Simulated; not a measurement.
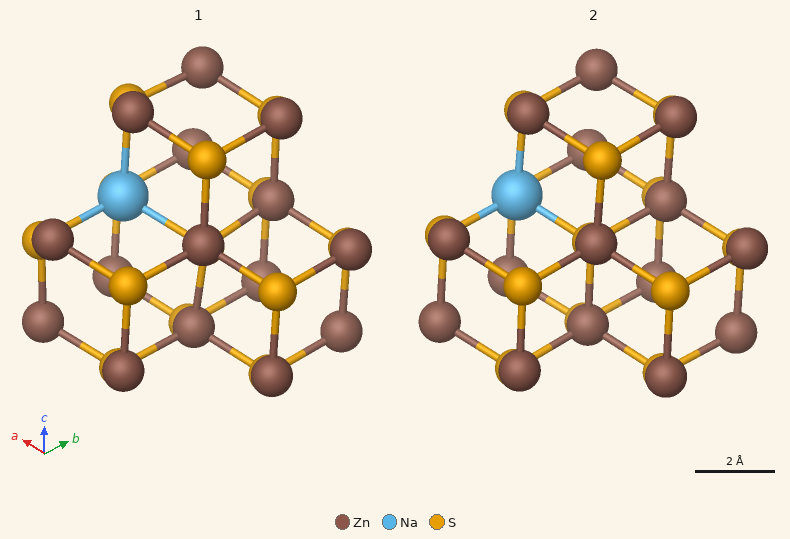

Two geometries of a defect cell of composition Zn₃₁NaS₃₂, drawn at one scale. One is the start of a relaxation, the other its converged end. A ball-and-stick model of the atoms within 5.0 Å of the atom that moves most (axes of the cell of the calculation (origin shifted)), seen from a free direction.

All numbers below come from DFT, PBEsol, PAW, plane waves. (plane-wave cutoff 420 eV; k-point mesh 1 × 1 × 1; mesh shifted by (0.25, 0.25, 0.25); collinear spin; atoms relaxed in a fixed cell; force threshold 0.03 eV/Å; at most 80 steps)

Which geometry has the lower energy?

Structure 1 is the relaxed one. The energy falls by 1.245 eV per cell of the calculation in 3 geometry steps. Largest force component: 1.8 eV/Å at the start, 0.019 eV/Å at the end. An S atom moves most: 0.27 Å along [−2 3 −2]. Largest moves by element: S 0.27 Å, Zn 0.09 Å, Na 0.04 Å. The lattice vectors keep their values. Near-neighbour distances that change, for instance: Na–S 2.268 → 2.551 Å, Na–S 2.300 → 2.551 Å, Na–S 2.322 → 2.544 Å, S–Zn 2.372 → 2.265 Å. Among the angles between lasting bonds that change: Zn–S–Na 110.8° → 103.7°, S–Zn–S 110.5° → 104.7°, Zn–S–Zn 108.2° → 113.9°. The run took 8.6 s on 1 × NVIDIA GB300 Max-Q with 8 threads of Arm Neoverse-V2, peak memory 2 GiB.
